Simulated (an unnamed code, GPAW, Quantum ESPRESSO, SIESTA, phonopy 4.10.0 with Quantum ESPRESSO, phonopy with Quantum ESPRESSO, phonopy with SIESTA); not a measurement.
## KAl3 (Pm-3m): zone-centre modes from displaced atoms

Aim: the zone-centre modes of KAl3 (Pm-3m) from the forces on displaced atoms, in more than one program.

Main program and level: Quantum ESPRESSO 7.5; DFT LDA, scalar-relativistic, plane waves, JTH PAW pseudopotentials (first level).

The structure was built from a prototype and need not be the compound's stable phase.

### 1. Set-up

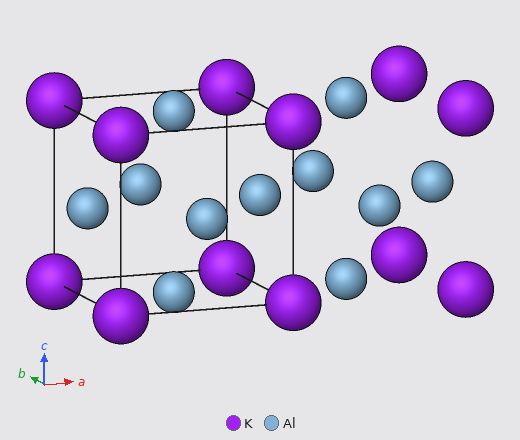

Start, viewed slightly off an axis; potassium purple, aluminium light blue. 2×1×1 cells are drawn. Some periodic images of atoms are drawn too.

### 2. A first look

A cheap run with smearing and empty bands tells whether the crystal has a gap, which sets the smearing width and the k meshes later on.

This step: DFT LDA, scalar-relativistic, plane waves, PAW; PAW set soft_1 (unnamed code).

Input file input.yaml:

```yaml
crystal:
  lattice:
    - [4.88595171, 0.0, 0.0]
    - [0.0, 4.88595171, 0.0]
    - [0.0, 0.0, 4.88595171]
  atoms:
    - { symbol: K, position: [0.0, 0.0, 0.0] }
    - { symbol: Al, position: [0.0, 0.5, 0.5] }
    - { symbol: Al, position: [0.5, 0.0, 0.5] }
    - { symbol: Al, position: [0.5, 0.5, 0.0] }
kpoints:
  mp_grid: { grid: [4, 4, 4] }
hamiltonian:
  xc: lda
  pseudopotentials: { kind: paw, paw: { folder: soft_1 }, xc_functional: pbe }
scf:
  occupations: { method: gaussian, width: 0.1 }
output:
  forces: true
  stress: true
  eigenvalues: true
```

On the command line:

```console
> dft run input.yaml --threads 4 --pin off --max-ram 9216MiB --backend cpu --events-out ev --progress --plain --runs-dir out
```

Numbers of over 12 decimals in the logs are rounded to 6 here.

Log:

```text
Engine: dft, x86_64-unknown-linux-gnu
Pseudopotentials: kind: paw
Pseudopotential: K, paw, valence charge 9, recommended cutoff 420 eV (normal), soft_1/K.paw
Pseudopotential: Al, paw, valence charge 3, recommended cutoff 420 eV (normal), soft_1/Al.paw
Functional definition: SPW92
  exchange = slater_x
  correlation = pw_c
Crystal: 4 atoms, lattice volume = 116.640 Å³
Basis set: ecut = 420 eV, 2301 PW (Γ)
Bands: 13, of which v1, the nominal top of the filled ones, is band 9 counted from 1 (8 counted from 0)
Symmetry: 48 space group operations
Space group: Pm-3m (ITA 221), of the structure as read, at distance tolerance 4.9e-5 Å
k-points: 10 of 64
Non-local potential: K, projectors of the file, l = 0: 3, l = 1: 2, l = 2: 2
Non-local potential: Al, projectors of the file, l = 0: 2, l = 1: 2, l = 2: 1
PAW form: soft (Blöchl's): semilocal exchange-correlation on the pseudo side does not see the compensation charge
[...]
E_smearing   = -0.012779  (= −TS)
  E_closure    = -0.000000  (closes the sum)
  Σ components = -3032.369953   (vs F -3032.369953, Δ=0.00e0)
--- Forces (eV/Å), atoms counted from 1 ---
  atom   1  K     -0.00000000    -0.00000000     0.00000000
  atom   2  Al     0.00000000     0.00000000    -0.00000000
  atom   3  Al     0.00000000    -0.00000000     0.00000000
  atom   4  Al    -0.00000000     0.00000000    -0.00000000
  max |Σ_I F_I| component: 8.92e-31 eV/Å
--- Stress (GPa, compression-positive) ---
       -5.509517       0.000000       0.000000
        0.000000      -5.509517       0.000000
        0.000000       0.000000      -5.509517
  P = ⅓ Tr σ = -5.5095 GPa (-55.095 kbar)
--- Band table (eV; the first three rows and the last of 10) ---
  k-point 0: bands = [... 5 lower, 1.5363, 1.5363, 2.9887, 2.9887, 2.9887, 6.3166, 7.1388, 7.1388]
  k-point 1: bands = [... 5 lower, 0.0446, 1.8141, 3.1781, 3.1781, 4.2069, 5.4258, 5.8690, 5.8690]
  k-point 2: bands = [... 5 lower, -1.3498, 2.2350, 3.4548, 3.4548, 4.3343, 5.0975, 5.0975, 5.6455]
  k-point 9: bands = [... 5 lower, -0.2000, -0.2000, 1.2017, 2.5191, 2.5191, 2.5191, 6.3713, 10.2163]
[key lines of the parts left out:]
SCF converged after 7 iterations
Free energy (F): -3032.369953 eV
Fermi energy:    3.548433 eV
```

The job ended after 2.4 s (4 threads of Intel Xeon at 2.70GHz, shared host; peak memory 0.34 GiB; 1.7 s of CPU time).

Worked out from the results:

* pressure: -5.510 GPa
* volume per atom: 29.16 Å³
* gap on the k-mesh: 0 eV

No gap opens on this mesh, so smearing is kept; the start stands at -5.5 GPa.

### 3. The level's own cell, Quantum ESPRESSO LDA

A level has its own equilibrium cell, which is sought here; levels that aren't relaxed below take the first one's cell. Plane waves with JTH PAW potentials: the basis doesn't move with the atoms and converges with the cutoff.

This step: DFT LDA, scalar-relativistic, plane waves, JTH PAW pseudopotentials (Quantum ESPRESSO 7.5).

Input file relax.py:

```python
import os
import numpy as np
from ase.io import read, write
from ase.calculators.espresso import Espresso, EspressoProfile
from ase.constraints import FixSymmetry
from ase.optimize import BFGS
from ase.filters import FrechetCellFilter

def calculator(label):
    return Espresso(profile=EspressoProfile(command='mpirun -n 4 pw.x -nk 4', pseudo_dir=os.path.abspath('pseudo')), directory=label,
                    pseudopotentials={'K': 'K.upf', 'Al': 'Al.upf'}, kpts=(10, 10, 10),
                    input_data=dict(ecutwfc=54.0, ecutrho=270.0, occupations='smearing', smearing='fd', degauss=0.00735, conv_thr=1e-10,
                                    mixing_beta=0.7, electron_maxstep=200, tprnfor=True, tstress=True))

atoms = read('POSCAR')
atoms.set_constraint(FixSymmetry(atoms, symprec=1e-3))
atoms.calc = calculator('relax')
opt = BFGS(FrechetCellFilter(atoms), trajectory='relax.traj')
if not opt.run(fmax=0.002, steps=80):
    raise RuntimeError('relaxation not converged')
print('cell', atoms.cell.cellpar().round(4), 'volume per atom', round(atoms.get_volume() / len(atoms), 4))
```

Input file POSCAR:

```
K  Al
 1.0000000000000000
     4.8859517099999996    0.0000000000000000    0.0000000000000000
     0.0000000000000000    4.8859517099999996    0.0000000000000000
     0.0000000000000000    0.0000000000000000    4.8859517099999996
 K   Al 
   1   3
Direct
  0.0000000000000000  0.0000000000000000  0.0000000000000000
  0.0000000000000000  0.5000000000000000  0.5000000000000000
  0.5000000000000000  0.0000000000000000  0.5000000000000000
  0.5000000000000000  0.5000000000000000  0.0000000000000000
```

On the command line:

```console
> python relax.py
```

Log:

```text
[clock times left out]
Step          Energy          fmax
BFGS:    0    -3027.770478        1.071314
BFGS:    1    -3027.819091        1.047124
BFGS:    2    -3028.334004        0.638123
BFGS:    3    -3028.533460        0.021059
BFGS:    4    -3028.533627        0.004551
BFGS:    5    -3028.533634        0.000020
cell [ 4.4099  4.4099  4.4099 90.     90.     90.    ] volume per atom 21.44
```

The steps of the relaxation:

| step | energy less that of the first step (eV) | volume (Å³) |
| --- | --- | --- |
| 1 | 0.0000 | 116.64 |
| 2 | -0.0486 | 115.31 |
| 3 | -0.5635 | 99.25 |
| 4 | -0.7630 | 85.42 |
| 5 | -0.7631 | 85.83 |
| 6 | -0.7632 | 85.76 |

| conventional cell, symmetrised | before | after | change |
| --- | --- | --- | --- |
| a (Å) | 4.886 | 4.410 | -9.7 % |
| b (Å) | 4.886 | 4.410 | -9.7 % |
| c (Å) | 4.886 | 4.410 | -9.7 % |
| volume (Å³/atom) | 29.16 | 21.44 | -26.5 % |

Final coordinates:

```
CELL_PARAMETERS angstrom
4.40990 0.00000 0.00000
0.00000 4.40990 0.00000
0.00000 0.00000 4.40990
ATOMIC_POSITIONS crystal
K 0.00000 0.00000 0.00000
Al 0.00000 0.50000 0.50000
Al 0.50000 0.00000 0.50000
Al 0.50000 0.50000 0.00000
```

Worked out from the results:

* volume per atom: 21.44 Å³

The cutoff is raised for this step, since the stress converges more slowly than the forces and a low one would shrink the cell.

### 4. Displaced cells, Quantum ESPRESSO LDA (own cell)

At the zone centre all cells move alike, so single atoms of the unit cell are moved, by 0.03 Å along the few directions that symmetry leaves unlike.

Input file forces.py:

```python
import os
import numpy as np
from ase.io import read, write
from ase.calculators.espresso import Espresso, EspressoProfile
from glob import glob

def calculator(label):
    return Espresso(profile=EspressoProfile(command='mpirun -n 4 pw.x -nk 4', pseudo_dir=os.path.abspath('pseudo')), directory=label,
                    pseudopotentials={'K': 'K.upf', 'Al': 'Al.upf'}, kpts=(10, 10, 10),
                    input_data=dict(ecutwfc=40.0, ecutrho=200.0, occupations='smearing', smearing='fd', degauss=0.00735, conv_thr=1e-10,
                                    mixing_beta=0.7, electron_maxstep=200, tprnfor=True, tstress=False))

forces = []
for name in sorted(glob('POSCAR-*')):
    atoms = read(name, format='vasp')
    atoms.calc = calculator(name.replace('POSCAR', 'disp'))
    forces.append(atoms.get_forces())
    print(name, 'energy', round(atoms.get_potential_energy(), 6), 'eV  largest force', round(float(abs(forces[-1]).max()), 5), 'eV/A', flush=True)
np.save('forces.npy', np.array(forces))
```

Input file POSCAR:

```
K  Al
 1.0000000000000000
     4.4098975000000014    0.0000000000000000    0.0000000000000000
     0.0000000000000000    4.4098975000000014    0.0000000000000000
     0.0000000000000000    0.0000000000000000    4.4098975000000014
 K   Al 
   1   3
Direct
  0.0000000000000000  0.0000000000000000  0.0000000000000000
  0.0000000000000000  0.4999999999999999  0.4999999999999999
  0.4999999999999999  0.0000000000000000  0.4999999999999999
  0.4999999999999999  0.4999999999999999  0.0000000000000000
```

Input file displace.py:

```python
import phonopy
from phonopy.interface.calculator import read_crystal_structure, write_supercells_with_displacements

cell, info = read_crystal_structure('POSCAR', interface_mode='vasp')
ph = phonopy.Phonopy(cell, supercell_matrix=[1, 1, 1], primitive_matrix='P')
ph.generate_displacements(distance=0.03)
write_supercells_with_displacements('vasp', ph.supercell, ph.supercells_with_displacements)
ph.save('phonopy_disp.yaml')
print(len(ph.supercells_with_displacements), 'displaced supercells of', len(ph.supercell), 'atoms')
```

On the command line:

```console
> python displace.py
> python forces.py
```

Log:

```text
POSCAR-001 energy -3028.527545 eV  largest force 0.16962 eV/A
POSCAR-002 energy -3028.529459 eV  largest force 0.05842 eV/A
```

The largest force components lie between 0.058 and 0.17 eV/Å. The forces are taken at 40 Ry, well under the cutoff of the relaxation, so they carry a larger basis error.

### 5. From forces to phonons, Quantum ESPRESSO LDA (own cell)

Forces over shifts give the constants, symmetry fills in the rest, and the drift of the forces is removed so that the acoustic modes vanish at Γ.

Input file phonons.py:

```python
import numpy as np
import phonopy

ph = phonopy.load('phonopy_disp.yaml', produce_fc=False, is_nac=False)
f = np.load('forces.npy')
ph.forces = f - f.mean(axis=1, keepdims=True)
ph.produce_force_constants()
ph.symmetrize_force_constants()
ph.run_qpoints([[0, 0, 0]])
print('THz', np.round(ph.qpoints.frequencies[0], 3))
ph.set_irreps([0, 0, 0], degeneracy_tolerance=0.05)
ph.show_irreps()
```

On the command line:

```console
> python phonons.py
```

Log:

```text
THz [-0.     0.     0.     0.996  0.996  0.996  4.957  4.957  4.957  7.734
  7.734  7.734]

-------------------------------
  Irreducible representations
-------------------------------
q-point: [0. 0. 0.]
Point group: m-3m
Point group at q-point: m-3m

Original rotation matrices:

     1         2         3         4         5         6
 --------  --------  --------  --------  --------  --------
  1  0  0  -1  0  0   0 -1  0   0  1  0  -1  0  0   1  0  0
  0  1  0   0 -1  0   1  0  0  -1  0  0   0 -1  0   0  1  0
  0  0  1   0  0 -1   0  0  1   0  0 -1   0  0  1   0  0 -1

     7         8         9        10        11        12
 --------  --------  --------  --------  --------  --------
  0  1  0   0 -1  0   1  0  0  -1  0  0   0 -1  0   0  1  0
 -1  0  0   1  0  0   0 -1  0   0  1  0  -1  0  0   1  0  0
  0  0  1   0  0 -1   0  0 -1   0  0  1   0  0 -1   0  0  1

    13        14        15        16        17        18
 --------  --------  --------  --------  --------  --------
 -1  0  0   1  0  0   0  1  0   0 -1  0   0  0  1   0  0 -1
  0  1  0   0 -1  0   1  0  0  -1  0  0   1  0  0  -1  0  0
  0  0 -1   0  0  1   0  0 -1   0  0  1   0  1  0   0 -1  0

    19        20        21        22        23        24
 --------  --------  --------  --------  --------  --------
  0  0  1   0  0 -1   0  0  1   0  0 -1   0  0  1   0  0 -1
  0 -1  0   0  1  0  -1  0  0   1  0  0   0  1  0   0 -1  0
  1  0  0  -1  0  0   0 -1  0   0  1  0  -1  0  0   1  0  0

    25        26        27        28        29        30
 --------  --------  --------  --------  --------  --------
  0  0 -1   0  0  1   0  0 -1   0  0  1   0  0 -1   0  0  1
  1  0  0  -1  0  0   0 -1  0   0  1  0  -1  0  0   1  0  0
  0 -1  0   0  1  0  -1  0  0   1  0  0   0  1  0   0 -1  0

    31        32        33        34        35        36
 --------  --------  --------  --------  --------  --------
  0  0 -1   0  0  1   0  1  0   0 -1  0   1  0  0  -1  0  0
[...]
37        38        39        40        41        42
 --------  --------  --------  --------  --------  --------
[...]
43        44        45        46        47        48
 --------  --------  --------  --------  --------  --------
[...]
Transformation matrix:

 1.000  0.000  0.000
 0.000  1.000  0.000
 0.000  0.000  1.000

Rotation matrices after transformation matrix:

     E         i        C4        S4       C4^2       sgh
 --------  --------  --------  --------  --------  --------
[...]
C4        S4       C4^2       sgh       C2        sgd
 --------  --------  --------  --------  --------  --------
[...]
C4^2       sgh       C2        sgd       C3        S6
 --------  --------  --------  --------  --------  --------
[...]
C2        sgd       C3        S6        C4        S4
 --------  --------  --------  --------  --------  --------
[...]
C3        S6        C2        sgd       C3        S6
 --------  --------  --------  --------  --------  --------
[...]
C4        S4        C3        S6        C4        S4
 --------  --------  --------  --------  --------  --------
[...]
0  1  0   0 -1  0   0  0  1   0  0 -1   0  0  1   0  0 -1
  1  0  0  -1  0  0   1  0  0  -1  0  0   0 -1  0   0  1  0

    C3        S6        C2        sgd       C3        S6
 --------  --------  --------  --------  --------  --------
  0 -1  0   0  1  0  -1  0  0   1  0  0   0 -1  0   0  1  0
  0  0  1   0  0 -1   0  0  1   0  0 -1   0  0 -1   0  0  1
 -1  0  0   1  0  0   0  1  0   0 -1  0   1  0  0  -1  0  0

    C2        sgd       C3        S6        C4        S4
 --------  --------  --------  --------  --------  --------
 -1  0  0   1  0  0   0  1  0   0 -1  0   1  0  0  -1  0  0
  0  0 -1   0  0  1   0  0 -1   0  0  1   0  0 -1   0  0  1
  0 -1  0   0  1  0  -1  0  0   1  0  0   0  1  0   0 -1  0

Character table:

  1 (  -0.000): T1u
    ( 3,   0.0) ( 3, 180.0) ( 1,   0.0) ( 1, 180.0) ( 1, 180.0) ( 1,   0.0)
    ( 1,   0.0) ( 1, 180.0) ( 1, 180.0) ( 1,   0.0) ( 1, 180.0) ( 1,   0.0)
    ( 1, 180.0) ( 1,   0.0) ( 1, 180.0) ( 1,   0.0) ( 0,   0.0) ( 0,   0.0)
    ( 1, 180.0) ( 1,   0.0) ( 0,   0.0) ( 0,   0.0) ( 1,   0.0) ( 1, 180.0)
    ( 0,   0.0) ( 0,   0.0) ( 1, 180.0) ( 1,   0.0) ( 0,   0.0) ( 0,   0.0)
    ( 1,   0.0) ( 1, 180.0) ( 0,   0.0) ( 0,   0.0) ( 1,   0.0) ( 1, 180.0)
    ( 0,   0.0) ( 0,   0.0) ( 1, 180.0) ( 1,   0.0) ( 0,   0.0) ( 0,   0.0)
    ( 1, 180.0) ( 1,   0.0) ( 0,   0.0) ( 0,   0.0) ( 1,   0.0) ( 1, 180.0)

  4 (   0.996): T1u
    ( 3,   0.0) ( 3, 180.0) ( 1,   0.0) ( 1, 180.0) ( 1, 180.0) ( 1,   0.0)
    ( 1,   0.0) ( 1, 180.0) ( 1, 180.0) ( 1,   0.0) ( 1, 180.0) ( 1,   0.0)
    ( 1, 180.0) ( 1,   0.0) ( 1, 180.0) ( 1,   0.0) ( 0,   0.0) ( 0,   0.0)
    ( 1, 180.0) ( 1,   0.0) ( 0,   0.0) ( 0,   0.0) ( 1,   0.0) ( 1, 180.0)
    ( 0,   0.0) ( 0,   0.0) ( 1, 180.0) ( 1,   0.0) ( 0,   0.0) ( 0,   0.0)
    ( 1,   0.0) ( 1, 180.0) ( 0,   0.0) ( 0,   0.0) ( 1,   0.0) ( 1, 180.0)
    ( 0,   0.0) ( 0,   0.0) ( 1, 180.0) ( 1,   0.0) ( 0,   0.0) ( 0,   0.0)
    ( 1, 180.0) ( 1,   0.0) ( 0,   0.0) ( 0,   0.0) ( 1,   0.0) ( 1, 180.0)

  7 (   4.957): T2u
[...]
10 (   7.734): T1u
    ( 3,   0.0) ( 3, 180.0) ( 1,   0.0) ( 1, 180.0) ( 1, 180.0) ( 1,   0.0)
    ( 1,   0.0) ( 1, 180.0) ( 1, 180.0) ( 1,   0.0) ( 1, 180.0) ( 1,   0.0)
    ( 1, 180.0) ( 1,   0.0) ( 1, 180.0) ( 1,   0.0) ( 0,   0.0) ( 0,   0.0)
    ( 1, 180.0) ( 1,   0.0) ( 0,   0.0) ( 0,   0.0) ( 1,   0.0) ( 1, 180.0)
    ( 0,   0.0) ( 0,   0.0) ( 1, 180.0) ( 1,   0.0) ( 0,   0.0) ( 0,   0.0)
    ( 1,   0.0) ( 1, 180.0) ( 0,   0.0) ( 0,   0.0) ( 1,   0.0) ( 1, 180.0)
    ( 0,   0.0) ( 0,   0.0) ( 1, 180.0) ( 1,   0.0) ( 0,   0.0) ( 0,   0.0)
    ( 1, 180.0) ( 1,   0.0) ( 0,   0.0) ( 0,   0.0) ( 1,   0.0) ( 1, 180.0)
```

Numbers from this step:

```yaml
highest_optical_zone_centre_mode_no_lo_to_term: 258.0 cm⁻¹
lowest_optical_zone_centre_mode: 33.24 cm⁻¹
```

No LO-TO term; unit eigenvectors of the mass-weighted matrix. Modes at Γ, with each element's share of the kinetic energy:

| mode | frequency (cm⁻¹) | symmetry | K % | Al % |
| --- | --- | --- | --- | --- |
| 1 | 0.0 | T1u | 33 | 67 |
| 2 | 0.0 | T1u | 33 | 67 |
| 3 | 0.0 | T1u | 33 | 67 |
| 4 | 33.2 | T1u | 8 | 92 |
| 5 | 33.2 | T1u | 8 | 92 |
| 6 | 33.2 | T1u | 8 | 92 |
| 7 | 165.3 | T2u | 0 | 100 |
| 8 | 165.3 | T2u | 0 | 100 |
| 9 | 165.3 | T2u | 0 | 100 |
| 10 | 258.0 | T1u | 59 | 41 |
| 11 | 258.0 | T1u | 59 | 41 |
| 12 | 258.0 | T1u | 59 | 41 |

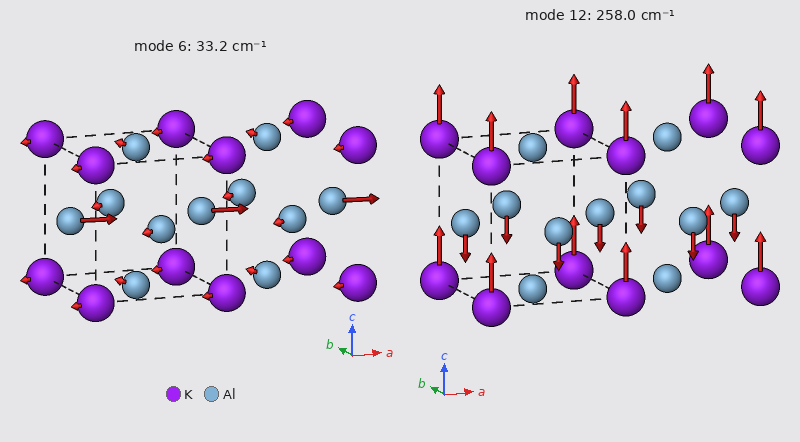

Displacement patterns of modes 6 and 12 at Γ; arrows are exaggerated. 2×1×1 cells are drawn. Some periodic images of atoms are drawn too.

The lowest optical mode at Γ lies at 33 cm⁻¹.

### 6. The level's own cell, SIESTA LDA SZP

A level has its own equilibrium cell, which is sought here; levels that aren't relaxed below take the first one's cell. Strictly confined atomic orbitals (SZP) keep the basis small; forces then carry an error of the basis and a ripple from the real-space grid.

This step: DFT LDA, numerical atomic orbitals (SZP), PseudoDojo norm-conserving pseudopotentials converted to PSML (SIESTA 5.4.2).

Input file relax.py:

```python
import os
import numpy as np
from ase.io import read, write
from ase.units import Rydberg
from ase.calculators.siesta import Siesta
from ase.calculators.siesta.parameters import Species
from ase.constraints import FixSymmetry
from ase.optimize import BFGS
from ase.filters import FrechetCellFilter

def calculator(label):
    return Siesta(label='siesta', directory=label, command='mpirun -n 4 siesta < PREFIX.fdf > PREFIX.out', xc='PW92', basis_set='SZP',
                  energy_shift=0.005 * Rydberg, mesh_cutoff=800 * Rydberg, spin='non-polarized', pseudo_path=os.path.abspath('pseudo'), symlink_pseudos=True,
                  species=[Species(symbol=e, basis_set='SZP', pseudopotential=e + '.psml') for e in ['K', 'Al']],
                  fdf_arguments={'kgrid.MonkhorstPack': ['10 0 0 0.0', '0 10 0 0.0', '0 0 10 0.0'], 'SCF.DM.Tolerance': 1e-6, 'MaxSCFIterations': 200, 'SCF.MustConverge': True,
                                 'ElectronicTemperature': '0.1 eV', 'SCF.Mixer.Weight': 0.2, 'SCF.Mixer.History': 8, 'Diag.ParallelOverK': True,
                                 'Grid.CellSampling': ['0.5 0.5 0.0', '0.5 0.0 0.5', '0.0 0.5 0.5']})

atoms = read('POSCAR')
atoms.set_constraint(FixSymmetry(atoms, symprec=1e-3))
atoms.calc = calculator('relax')
opt = BFGS(FrechetCellFilter(atoms), trajectory='relax.traj')
if not opt.run(fmax=0.002, steps=80):
    raise RuntimeError('relaxation not converged')
print('cell', atoms.cell.cellpar().round(4), 'volume per atom', round(atoms.get_volume() / len(atoms), 4))
```

POSCAR is that of step 4.

On the command line:

```console
> python relax.py
```

Log:

```text
[clock times left out]
Step          Energy          fmax
BFGS:    0    -1003.919484        0.611379
BFGS:    1    -1003.934925        0.569241
BFGS:    2    -1004.043630        0.068241
BFGS:    3    -1004.045456        0.009601
BFGS:    4    -1004.045482        0.000127
cell [ 4.5732  4.5732  4.5732 90.     90.     90.    ] volume per atom 23.9107
```

Hardware: 4 MPI ranks.

Step by step:

| step | energy less that of the first step (eV) | volume (Å³) |
| --- | --- | --- |
| 1 | 0.0000 | 85.76 |
| 2 | -0.0154 | 86.32 |
| 3 | -0.1241 | 94.31 |
| 4 | -0.1260 | 95.45 |
| 5 | -0.1260 | 95.64 |

| conventional cell, symmetrised | before | after | change |
| --- | --- | --- | --- |
| a (Å) | 4.410 | 4.573 | +3.7 % |
| b (Å) | 4.410 | 4.573 | +3.7 % |
| c (Å) | 4.410 | 4.573 | +3.7 % |
| volume (Å³/atom) | 21.44 | 23.91 | +11.5 % |

Final coordinates:

```xyz
4
Lattice="4.5732 0.0000 0.0000 0.0000 4.5732 0.0000 0.0000 0.0000 4.5732" Properties=species:S:1:pos:R:3 pbc="T T T"
K     0.0000    0.0000    0.0000
Al    0.0000    2.2866    2.2866
Al    2.2866    0.0000    2.2866
Al    2.2866    2.2866    0.0000
```

Numbers from this step:

| Quantity | Value |
| --- | --- |
| volume per atom | 23.91 Å³ |

Its volume is 11.5 % above that of the first level, more than one functional should allow: the basis or the potentials of one of the two are at fault.

[end of part 1 of 2]

[Host names and launcher messages were left out of these logs when they were recorded.]

[Logs are printed without paths, hosts, clocks, repeated set-up lines and the standing remarks that a program may print on its own settings, such as how far it seeks lower states.]

[Hosts, paths, dates, database ids (printed as entryN), source tags and the programs' standing remarks are cut or masked in the printed files.]
